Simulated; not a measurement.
**armchair germanene nanoribbon (N = 10, H edges): bands under strain**

Aim: is the armchair germanene nanoribbon (N = 10, H edges) a metal or a semiconductor?

Method: DFT PBE, plane waves, PAW; relaxation of a wire's period, in the first sound run; inputs show where later runs differ.

### 1. Starting point

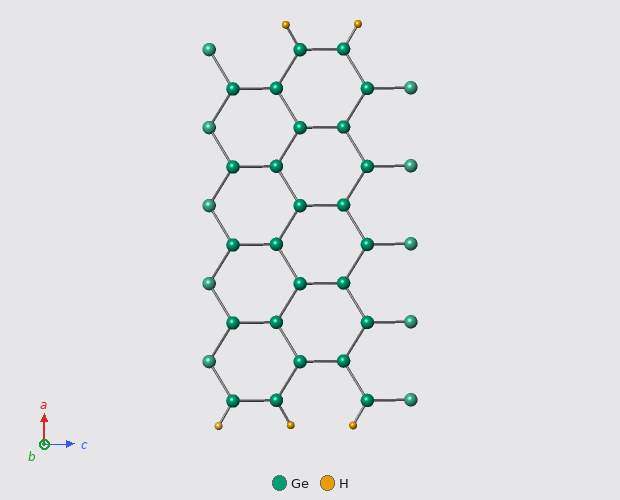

The starting structure, seen from the side, with the c axis across the page (germanium teal, hydrogen orange). Some periodic images of atoms are drawn too.

The cell holds 24 atoms: 20 Ge and 4 H. Its edges and angles: a = 28.010 Å, b = 7.670 Å, c = 7.080 Å, α = 90.0°, β = 90.0°, γ = 90.0°. Vacuum lies along a and b. The structure's axis is c.

### 2. The relaxed wire

Band widths follow the bond lengths, so the wire is relaxed first. The atoms and the third cell vector are free; the box across stays fixed as vacuum. A Fermi-Dirac smearing is set since the result may be a metal. The pressure printed is a third of the stress's trace over the whole box, vacuum included; only the stress along the axis is relaxed.

Contents of input.yaml:

```yaml
crystal:
  lattice:
    - [28.01, 0.0, 0.0]
    - [0.0, 7.67, 0.0]
    - [0.0, 0.0, 7.08]
  atoms:
    - { symbol: Ge, position: [0.171642212, 0.543676662, 0.0] }
    - { symbol: Ge, position: [0.317577232, 0.543676662, 0.0] }
    - { symbol: Ge, position: [0.463512252, 0.543676662, 0.0] }
    - { symbol: Ge, position: [0.609447272, 0.543676662, 0.0] }
    - { symbol: Ge, position: [0.755382291, 0.543676662, 0.0] }
    - { symbol: Ge, position: [0.171642212, 0.456323338, 0.333333333] }
    - { symbol: Ge, position: [0.317577232, 0.456323338, 0.333333333] }
    - { symbol: Ge, position: [0.463512252, 0.456323338, 0.333333333] }
    - { symbol: Ge, position: [0.609447272, 0.456323338, 0.333333333] }
    - { symbol: Ge, position: [0.755382291, 0.456323338, 0.333333333] }
    - { symbol: H, position: [0.87503664, 0.543676662, 0.393361582] }
    - { symbol: H, position: [0.124955373, 0.456323338, 0.439971751] }
    - { symbol: Ge, position: [0.244609722, 0.543676662, 0.5] }
    - { symbol: Ge, position: [0.390544742, 0.543676662, 0.5] }
    - { symbol: Ge, position: [0.536479762, 0.543676662, 0.5] }
    - { symbol: Ge, position: [0.682414782, 0.543676662, 0.5] }
    - { symbol: Ge, position: [0.828349801, 0.543676662, 0.5] }
    - { symbol: Ge, position: [0.244609722, 0.456323338, 0.833333333] }
    - { symbol: Ge, position: [0.390544742, 0.456323338, 0.833333333] }
    - { symbol: Ge, position: [0.536479762, 0.456323338, 0.833333333] }
    - { symbol: Ge, position: [0.682414782, 0.456323338, 0.833333333] }
    - { symbol: Ge, position: [0.828349801, 0.456323338, 0.833333333] }
    - { symbol: H, position: [0.124955373, 0.543676662, 0.893361582] }
    - { symbol: H, position: [0.87503664, 0.456323338, 0.939971751] }
kpoints:
  mp_grid: { grid: [1, 1, 12] }
scf:
  occupations: { method: fermi_dirac, width: 0.05 }
hamiltonian:
  xc: pbe
relax:
  cell: { fix: [a, b, alpha, beta, gamma] }
  max_steps: 45
  f_tol: 0.03
```

Command:

```
dft run input.yaml --threads 4 --pin off --max-ram 16384MiB --backend cpu --events-out ev --progress --plain --runs-dir out
```

Numbers of over 12 decimals in the logs are rounded to 6 here.

Log:

```text
Engine: dft, aarch64-unknown-linux-gnu
Pseudopotentials: kind: paw
Pseudopotential: Ge, paw, valence charge 14, recommended cutoff 420 eV (normal), Ge.paw
Pseudopotential: H, paw, valence charge 1, recommended cutoff 420 eV (normal), H.paw
Functional definition: PBE
  parameter kappa = 0.804
  parameter beta = 0.066725
  exchange = pbe_x(kappa = kappa, mu = beta*pi^2/3)
  correlation = pbe_c(beta = beta)
Crystal: 24 atoms, lattice volume = 1521.044 Å³
Basis set: ecut = 420 eV, 29751 PW (Γ), exchange–correlation on 384×108×96 points (8 copies of the dense FFT grid, shifted against one another)
Bands: 171, of which v1, the nominal top of the filled ones, is band 142 counted from 1 (141 counted from 0)
Symmetry: 4 space group operations
Space group: P2/c (ITA 13), of the structure as read, at distance tolerance 1.2e-4 Å
k-points: 7 of 12
Non-local potential: Ge, projectors of the file, l = 0: 2, l = 1: 2, l = 2: 3, l = 3: 1
Non-local potential: H, projectors of the file, l = 0: 2, l = 1: 1
PAW form: soft (Blöchl's): semilocal exchange-correlation on the pseudo side does not see the compensation charge
PAW one-centre angular grid: Ge, 590 points (default); XC on 64 Gauss nodes
PAW one-centre angular grid: H, 110 points (default); XC on 64 Gauss nodes
Initial density: superposition of atomic densities (neutral atoms: chi_scale 0, normalization atom), corrected by the library's trained network
Initial wavefunctions: pseudopotential atomic-orbital guess
Functional: x = pbe(κ = 0.804, μ = 0.219515), c = pbe(β = 0.066725)
SCF iter   1: F=—  HF=-85951.071169 eV  |F-HF|=—  |Δ(HF+E_count)|=         —  Δρ=1.58e-3  dr2=1.18e-1  ethr=1.77e-3  ⟨swp⟩=6.0  Hψ=4309  notcnv=0  defer=15
preconditioner: auto → Resta (q_TF=auto, 2.063 Å⁻¹)  ε∞=1.6  [insulator: Δε(μ)=0.340 eV  Ē_g=21.223 eV  σ=0.050 eV  W_gap=0.94  n_scr=234 (ndim 8)  ℏωp=16.0 eV  f_vac=0.576  D(μ)=0.30/eV (n_scr^D=0)  ε∞_Penn≈1.6  vacuum switching on, ρ_ref=3.3e-2 e/Å³]
SCF iter   2: F=—  HF=-85951.118754 eV  |F-HF|=—  |Δ(HF+E_count)|=   4.76e-2  Δρ=1.19e-3  dr2=5.05e-1  ethr=4.14e-5  ⟨swp⟩=3.3  Hψ=2516  notcnv=0  defer=108
SCF iter   3: F=—  HF=-85951.119542 eV  |F-HF|=—  |Δ(HF+E_count)|=   7.88e-4  Δρ=1.20e-3  dr2=4.82e-1  ethr=4.14e-5  ⟨swp⟩=3.6  Hψ=1805  notcnv=0  defer=103
SCF iter   4: F=—  HF=-85951.088142 eV  |F-HF|=—  |Δ(HF+E_count)|=   3.14e-2  Δρ=6.17e-4  dr2=7.94e-2  ethr=4.14e-5  ⟨swp⟩=1.9  Hψ=1368  notcnv=0  defer=99
SCF iter   5: F=—  HF=-85951.083997 eV  |F-HF|=—  |Δ(HF+E_count)|=   4.14e-3  Δρ=1.54e-4  dr2=3.28e-3  ethr=2.80e-5  ⟨swp⟩=2.0  Hψ=1216  notcnv=0  defer=99
SCF iter   6: F=—  HF=-85951.084342 eV  |F-HF|=—  |Δ(HF+E_count)|=   3.45e-4  Δρ=6.59e-5  dr2=3.11e-4  ethr=1.16e-6  ⟨swp⟩=2.0  Hψ=1228  notcnv=0  defer=99
SCF iter   7: F=—  HF=-85951.084362 eV  |F-HF|=—  |Δ(HF+E_count)|=   2.00e-5  Δρ=2.22e-5  dr2=1.69e-5  ethr=1.10e-7  ⟨swp⟩=2.0  Hψ=1271  notcnv=0  defer=99
SCF iter   8: F=—  HF=-85951.084743 eV  |F-HF|=—  |Δ(HF+E_count)|=   3.81e-4  Δρ=1.35e-5  dr2=2.46e-6  ethr=5.95e-9  ⟨swp⟩=3.0  Hψ=2286  notcnv=0  defer=103
SCF iter   9: F=—  HF=-85951.084748 eV  |F-HF|=—  |Δ(HF+E_count)|=   4.88e-6  Δρ=5.94e-6  dr2=1.09e-6  ethr=8.65e-10  ⟨swp⟩=2.0  Hψ=2087  notcnv=0  defer=103
SCF iter  10: F=-85951.084748 eV  HF=-85951.084748 eV  |F-HF|=4.23e-8  |Δ(HF+E_count)|=   3.90e-8  Δρ=1.71e-6  dr2=7.61e-8  ethr=3.52e-11  ⟨swp⟩=3.0  Hψ=4444  notcnv=0
SCF 1 converged in 10 iterations: F = -85951.084748 eV  dr2 = 7.61e-8
  greatest PAW one-centre occupation: 0.998 electrons in one spin orbital (limit 2), on the Ge atom at site 21 (counted from 0), in its partial waves of l = 2
relax step   1: F+E_penalty+E_count = -85951.08474776 eV  Δ(F+E_penalty+E_count) = +0.000e0 eV  max|allowed force component| = 1.197e0 eV/Å  Δτ_max = 0.0000 Å  P = -0.412 GPa  Ω = 1521.044 Å³  fix = [a, b, alpha, beta, gamma]  reactions: a -0.627, b +0.317 GPa; alpha -0.095 GPa/rad  (10 SCF iters, dr2 threshold 1.00e-7 eV, accepted)
Crystal: 24 atoms, lattice volume = 1498.169 Å³
Basis set: ecut = 420 eV, 29319 PW (Γ), exchange–correlation on 384×108×96 points (8 copies of the dense FFT grid, shifted against one another)
Initial density: handed on by an earlier stage of this run
Initial wavefunctions: those handed on with the density
iter 1 solved again at ethr=1.43e-4 eV; its pass at ethr=3.10e-3 eV (dr2=4.07e-1 eV) is discarded
SCF iter   1: F=—  HF=-85951.597076 eV  |F-HF|=—  |Δ(HF+E_count)|=         —  Δρ=6.61e-3  dr2=4.15e-1  ethr=1.43e-4  ⟨swp⟩=8.3  Hψ=6202  notcnv=0  defer=1
preconditioner: auto → Resta (q_TF=auto, 2.068 Å⁻¹)  ε∞=1.6  [insulator: Δε(μ)=0.379 eV  Ē_g=21.340 eV  σ=0.050 eV  W_gap=0.96  n_scr=234 (ndim 8)  ℏωp=16.2 eV  f_vac=0.576  D(μ)=0.22/eV (n_scr^D=0)  ε∞_Penn≈1.6  vacuum switching on, ρ_ref=3.3e-2 e/Å³]
SCF iter   2: F=—  HF=-85951.548056 eV  |F-HF|=—  |Δ(HF+E_count)|=   4.90e-2  Δρ=3.26e-3  dr2=1.46e-1  ethr=1.43e-4  ⟨swp⟩=3.4  Hψ=1709  notcnv=0  defer=30
SCF iter   3: F=—  HF=-85951.707688 eV  |F-HF|=—  |Δ(HF+E_count)|=   1.60e-1  Δρ=2.09e-3  dr2=1.99e0  ethr=5.14e-5  ⟨swp⟩=4.9  Hψ=1775  notcnv=0  defer=46  recentre
SCF iter   4: F=—  HF=-85951.537442 eV  |F-HF|=—  |Δ(HF+E_count)|=   1.70e-1  Δρ=4.88e-4  dr2=7.92e-3  ethr=5.14e-5  ⟨swp⟩=3.1  Hψ=1604  notcnv=0  defer=112
SCF iter   5: F=—  HF=-85951.537207 eV  |F-HF|=—  |Δ(HF+E_count)|=   2.35e-4  Δρ=1.35e-4  dr2=4.04e-4  ethr=2.79e-6  ⟨swp⟩=1.9  Hψ=1311  notcnv=0  defer=110
SCF iter   6: F=—  HF=-85951.537472 eV  |F-HF|=—  |Δ(HF+E_count)|=   2.65e-4  Δρ=6.58e-5  dr2=4.60e-4  ethr=1.42e-7  ⟨swp⟩=2.0  Hψ=1372  notcnv=0  defer=110
SCF iter   7: F=—  HF=-85951.537415 eV  |F-HF|=—  |Δ(HF+E_count)|=   5.67e-5  Δρ=2.51e-5  dr2=2.05e-5  ethr=1.42e-7  ⟨swp⟩=2.0  Hψ=1310  notcnv=0  defer=110
SCF iter   8: F=—  HF=-85951.537417 eV  |F-HF|=—  |Δ(HF+E_count)|=   1.44e-6  Δρ=1.15e-5  dr2=3.36e-6  ethr=7.23e-9  ⟨swp⟩=2.0  Hψ=1341  notcnv=0  defer=110
SCF iter   9: F=-85951.537417 eV  HF=-85951.537417 eV  |F-HF|=5.17e-8  |Δ(HF+E_count)|=   4.97e-7  Δρ=3.32e-6  dr2=1.53e-7  ethr=8.45e-10  ⟨swp⟩=4.0  Hψ=3430  notcnv=0
SCF 2 converged in 9 iterations: F = -85951.537417 eV  dr2 = 1.53e-7
  greatest PAW one-centre occupation: 0.998 electrons in one spin orbital (limit 2), on the Ge atom at site 16 (counted from 0), in its partial waves of l = 2
[...]
relax step   5: F+E_penalty+E_count = -85951.61295726 eV  Δ(F+E_penalty+E_count) = -1.158e-3 eV  max|allowed force component| = 1.675e-2 eV/Å  Δτ_max = 0.0420 Å  P = +0.106 GPa  Ω = 1504.911 Å³  energy of the carried Pulay correction = +1.333e-3 eV  fix = [a, b, alpha, beta, gamma]  reactions: a +0.033, b +0.320 GPa; alpha -0.001 GPa/rad  (8 SCF iters, dr2 threshold 1.16e-7 eV, accepted)
Initial wavefunctions: pseudopotential atomic-orbital guess (no wavefunctions were taken with the density)
iter 1 solved again at ethr=1.84e-7 eV; its pass at ethr=3.10e-3 eV (dr2=5.22e-4 eV) is discarded
SCF iter   1: F=—  HF=-85951.611699 eV  |F-HF|=—  |Δ(HF+E_count)|=         —  Δρ=8.11e-6  dr2=2.01e-7  ethr=1.84e-7  ⟨swp⟩=6.4  Hψ=7541  notcnv=0  defer=3
eigensolver tolerance schedule: the retry pair's looser diagonalisation over-reported the residual by 2599.94 of it (diagonalisation noise at 0.18 of the residual, at the tolerance the schedule requests for it); recorded, not acted on — ethr = c·dr2/N_el stays at c = 1.0e-1
preconditioner: auto → Resta (q_TF=auto, 2.066 Å⁻¹)  ε∞=1.6  [insulator: Δε(μ)=0.373 eV  Ē_g=21.328 eV  σ=0.050 eV  W_gap=0.95  n_scr=234 (ndim 8)  ℏωp=16.1 eV  f_vac=0.579  D(μ)=0.22/eV (n_scr^D=0)  ε∞_Penn≈1.6  vacuum switching on, ρ_ref=3.3e-2 e/Å³]
SCF iter   2: F=—  HF=-85951.611726 eV  |F-HF|=—  |Δ(HF+E_count)|=   2.78e-5  Δρ=4.37e-6  dr2=8.12e-8  ethr=7.06e-11  ⟨swp⟩=3.0  Hψ=3288  notcnv=0  defer=2
SCF iter   3: F=—  HF=-85951.611727 eV  |F-HF|=—  |Δ(HF+E_count)|=   2.61e-7  Δρ=1.76e-6  dr2=3.48e-7  ethr=2.86e-11  ⟨swp⟩=3.0  Hψ=2445  notcnv=0  defer=2  recentre
SCF iter   4: F=—  HF=-85951.611727 eV  |F-HF|=—  |Δ(HF+E_count)|=   4.73e-9  Δρ=1.14e-6  dr2=3.05e-7  ethr=2.86e-11  ⟨swp⟩=2.0  Hψ=1362  notcnv=0  defer=2
SCF iter   5: F=—  HF=-85951.611727 eV  |F-HF|=—  |Δ(HF+E_count)|=   2.09e-8  Δρ=5.74e-7  dr2=1.07e-8  ethr=2.86e-11  ⟨swp⟩=2.0  Hψ=1273  notcnv=0  defer=2
SCF iter   6: F=—  HF=-85951.611727 eV  |F-HF|=—  |Δ(HF+E_count)|=  5.24e-10  Δρ=2.39e-7  dr2=4.36e-10  ethr=3.77e-12  ⟨swp⟩=2.0  Hψ=1252  notcnv=0  defer=2
SCF iter   7: F=-85951.611727 eV  HF=-85951.611727 eV  |F-HF|=5.82e-11  |Δ(HF+E_count)|=  5.82e-10  Δρ=7.98e-8  dr2=5.20e-11  ethr=1.00e-12  ⟨swp⟩=4.0  Hψ=3463  notcnv=0
SCF 6 converged in 7 iterations: F = -85951.611727 eV  dr2 = 5.20e-11
relax step   6: F+E_penalty+E_count = -85951.61172671 eV  Δ(F+E_penalty+E_count) = +1.231e-3 eV  max|allowed force component| = 1.676e-2 eV/Å  Δτ_max = 0.0000 Å  P = +0.105 GPa  Ω = 1504.911 Å³  fix = [a, b, alpha, beta, gamma]  reactions: a +0.032, b +0.321 GPa; alpha -0.001 GPa/rad  stress off target by 3.69e-2 GPa on what of the cell is left free  SCF on the basis re-selected at this cell (its energy is not comparable with the rows above)  (7 SCF iters)
basis re-selected at this cell: Δ(F+E_penalty+E_count) = +1.231e-3 eV, ΔP = -0.001 GPa vs the last step (what re-selecting the basis moved, of the pressure what is left beyond the Pulay correction that the steps carried, after the strain that the cell walked since its last selection, with what the two solves' SCF thresholds leave and, on support functions, any second-order correction that the steps lacked; it is no m [...]
SCF converged after 7 iterations
Free energy (F): -85951.611727 eV
Harris-Foulkes:  -85951.611727 eV  (|F-HF|=5.82e-11)
Internal energy: -85951.608747 eV  (E = F + TS)
E sigma→0 (E₀):  -85951.610237 eV
Entropy (-TS):   -0.002980 eV (-0.124 meV/atom)
Fermi energy:    -0.548984 eV
--- Per-component energies (eV) ---
  E_band       = -5441.152107
  E_kinetic    = 2253.973756
  E_local      = -128442.129256  (includes V_loc(G=0)·N_el)
  E_nonlocal   = 8353.000585
  E_hartree    = 59960.733174
  E_xc         = -1529.156261
  E_vxc        = -1311.803974  (∫ρ·V_xc dr)
  E_paw        = -40374.168763  (= ΣΔE_a)
  E_vpaw       = -6215.660528  (= ΣTr[D̂ρ^β])
  E_aug_tail   = 0.001454  (compensation charges beyond the density's cutoff)
  E_ewald      = 13826.136564
  E_smearing   = -0.002980  (= −TS)
  E_closure    = 0.000000  (closes the sum)
  Σ components = -85951.611727   (vs F -85951.611727, Δ=0.00e0)
--- Forces (eV/Å), atoms counted from 1 ---
  atom   1  Ge     0.00694194    -0.00957484    -0.00153595
  atom   2  Ge    -0.00235829     0.00870306     0.00088309
  atom   3  Ge    -0.00056639     0.00884076     0.00310547
  atom   4  Ge    -0.00055247     0.00671536     0.00269461
  atom   5  Ge    -0.00618035     0.00823407    -0.01675553
  atom   6  Ge     0.00694194     0.00957484     0.00153595
  atom   7  Ge    -0.00235829    -0.00870306    -0.00088309
  atom   8  Ge    -0.00056639    -0.00884076    -0.00310547
  atom   9  Ge    -0.00055247    -0.00671536    -0.00269461
  atom  10  Ge    -0.00618035    -0.00823407     0.01675553
  atom  11  H      0.01667030    -0.00289795     0.01623623
  atom  12  H     -0.01667030     0.00289795    -0.01623623
  atom  13  Ge     0.00618035     0.00823407    -0.01675553
  atom  14  Ge     0.00055247     0.00671536     0.00269461
  atom  15  Ge     0.00056639     0.00884076     0.00310547
  atom  16  Ge     0.00235829     0.00870306     0.00088309
  atom  17  Ge    -0.00694194    -0.00957484    -0.00153595
  atom  18  Ge     0.00618035    -0.00823407     0.01675553
  atom  19  Ge     0.00055247    -0.00671536    -0.00269461
  atom  20  Ge     0.00056639    -0.00884076    -0.00310547
  atom  21  Ge     0.00235829    -0.00870306    -0.00088309
  atom  22  Ge    -0.00694194     0.00957484     0.00153595
  atom  23  H     -0.01667030    -0.00289795     0.01623623
  atom  24  H      0.01667030     0.00289795    -0.01623623
  max |Σ_I F_I| component: 3.47e-18 eV/Å
--- Stress (GPa, compression-positive) ---
        0.032348       0.000000       0.000000
        0.000000       0.320824       0.001106
        0.000000       0.001106      -0.036907
  P = ⅓ Tr σ = 0.1054 GPa (1.054 kbar)
--- Relaxed structure (5 steps of the walk, 5 accepted, 1 SCFs on fresh bases) ---
  F+E_penalty+E_count = -85951.61172671 eV   max|allowed force component| = 1.676e-2 eV/Å   (the final SCF, on the basis selected at the relaxed cell)
  cell:  # Å, volume = 1504.9113 Å³
    - [28.01, 0.0, 0.0]
    - [0.0, 7.67, 0]
    - [0.0, 0, 7.004908]
  atoms:
    - { symbol: Ge, position: [0.177923, 0.547304, 0.00599508] }
    - { symbol: Ge, position: [0.319675, 0.542039, -0.000679679] }
    - { symbol: Ge, position: [0.463943, 0.543428, -0.000270361] }
    - { symbol: Ge, position: [0.608024, 0.545168, 0.000798439] }
    - { symbol: Ge, position: [0.752230, 0.544849, -4.913126518353247e-5] }
    - { symbol: Ge, position: [0.177923, 0.452696, 0.327338] }
    - { symbol: Ge, position: [0.319675, 0.457961, 0.334013] }
    - { symbol: Ge, position: [0.463943, 0.456572, 0.333604] }
    - { symbol: Ge, position: [0.608024, 0.454832, 0.332535] }
    - { symbol: Ge, position: [0.752230, 0.455151, 0.333382] }
    - { symbol: H, position: [0.868618, 0.497414, 0.395619] }
    - { symbol: H, position: [0.131382, 0.502586, 0.437714] }
    - { symbol: Ge, position: [0.247770, 0.544849, 0.499951] }
    - { symbol: Ge, position: [0.391976, 0.545168, 0.500798] }
    - { symbol: Ge, position: [0.536057, 0.543428, 0.499730] }
    - { symbol: Ge, position: [0.680325, 0.542039, 0.499320] }
    - { symbol: Ge, position: [0.822077, 0.547304, 0.505995] }
    - { symbol: Ge, position: [0.247770, 0.455151, 0.833382] }
    - { symbol: Ge, position: [0.391976, 0.454832, 0.832535] }
    - { symbol: Ge, position: [0.536057, 0.456572, 0.833604] }
    - { symbol: Ge, position: [0.680325, 0.457961, 0.834013] }
    - { symbol: Ge, position: [0.822077, 0.452696, 0.827338] }
    - { symbol: H, position: [0.131382, 0.497414, 0.895619] }
    - { symbol: H, position: [0.868618, 0.502586, 0.937714] }
```

Elapsed: 3.6 min, on 4 threads of Arm Neoverse V1, shared host; peak memory 5.1 GiB; 14 min of CPU time.

Relaxation path:

| step | energy less that of the first step (eV) | largest force component (eV/Å) | pressure (GPa) | volume (Å³) |
| --- | --- | --- | --- | --- |
| 1 | 0.0000 | 1.1969 | -0.41 | 1521.04 |
| 2 | -0.4527 | 0.1810 | 0.06 | 1498.17 |
| 3 | -0.5119 | 0.1333 | 0.07 | 1505.11 |
| 4 | -0.5271 | 0.0431 | 0.10 | 1505.08 |
| 5 | -0.5282 | 0.0167 | 0.11 | 1504.91 |
| 6* | -0.5270 | 0.0168 | 0.11 | 1504.91 |

Relaxation steps marked * repeat the geometry before them on a plane-wave basis chosen anew for their cell, so energy and pressure can jump there.

The run keeps the 4 symmetry operations that it works with, so distortions that break them were not tested.

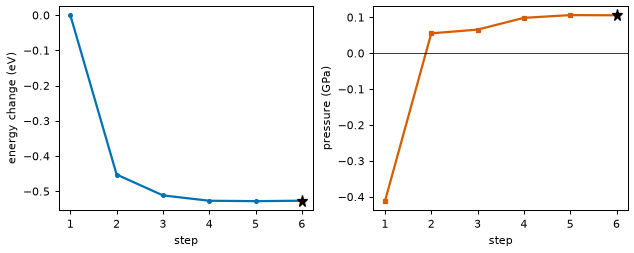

Energy and pressure along the relaxation. Stars mark steps on a basis chosen anew.

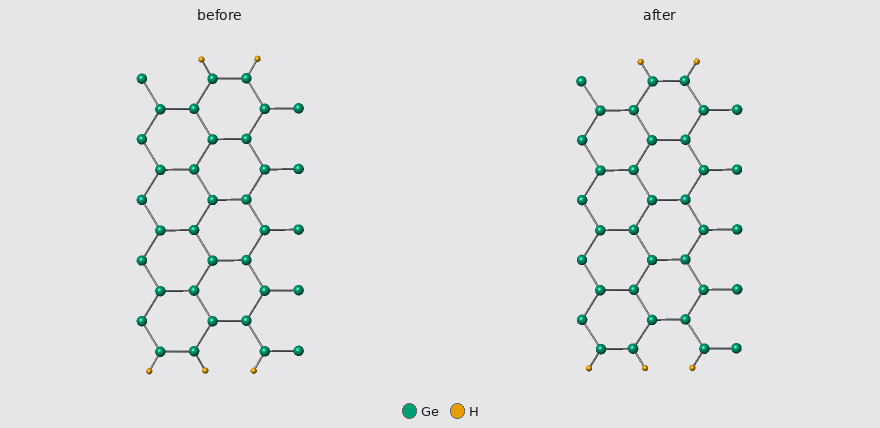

Before and after, at one scale.

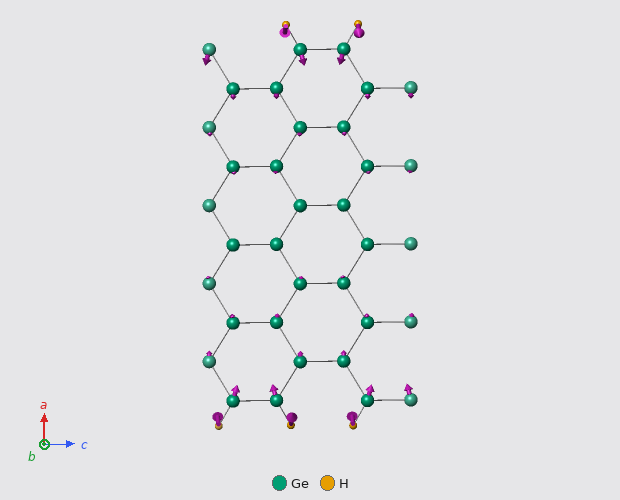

Displacements in the relaxation, exaggerated, measured against the changing cell; the longest in the cell stands for 0.40 Å. Some periodic images of atoms are drawn too.

| cell as run | before | after | change |
| --- | --- | --- | --- |
| c (Å) | 7.080 | 7.005 | -1.1 % |

The atoms that moved most (Å, along periodic axes as changes of fractional coordinates times the final cell, across vacuum about the mean position):

| atom | dx | dy | dz | length |
| --- | --- | --- | --- | --- |
| H23 | 0.180 | -0.355 | 0.016 | 0.398 |
| H12 | 0.180 | 0.355 | -0.016 | 0.398 |
| H11 | -0.180 | -0.355 | 0.016 | 0.398 |
| H24 | -0.180 | 0.355 | -0.016 | 0.398 |
| Ge1 | 0.176 | 0.028 | 0.042 | 0.183 |
| Ge6 | 0.176 | -0.028 | -0.042 | 0.183 |
| Ge17 | -0.176 | 0.028 | 0.042 | 0.183 |
| Ge22 | -0.176 | -0.028 | -0.042 | 0.183 |

Numbers from this step:

```yaml
energy_at_zero_smearing: -85951.6102 eV
cell_length_along_the_wire: 7.005 Å
```

The cell's length comes to 7.005 Å with spin left out.

[end of part 1 of 3]

[Logs are printed without paths, hosts, clocks, repeated set-up lines and the standing remarks that a program may print on its own settings, such as how far it seeks lower states.]

[Hosts, paths, dates, database ids (printed as entryN), source tags and the programs' standing remarks are cut or masked in the printed files.]
